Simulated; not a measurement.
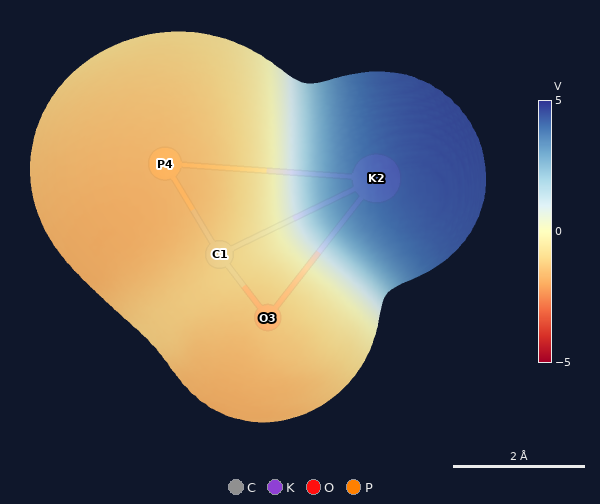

*CKOP. The electrostatic potential painted on the density surface at 0.002 e/bohr³, seen across its widest extent; red is negative and blue positive.*

Geometry: BLYP-D3(BJ)/def2-SVP.

Computed with isolated molecule in a Gaussian basis; Kohn-Sham density functional theory, functional PBE0.

> Which sites attract a positive test charge, and which a negative one?

A positive charge is drawn to the negative regions and a negative charge to the positive ones. The most negative region (about −1.8 V) lies over C1, O3 and P4, the most positive (about +4.6 V) over K2.

> How polar is the molecule by this calculation?

Its dipole moment is 9.92 D.

The run behind this (4 atoms in its input) took 16 s (wall time) on one thread of AMD EPYC (Zen 3). The host was shared, so the time is rough. The program was a development build.
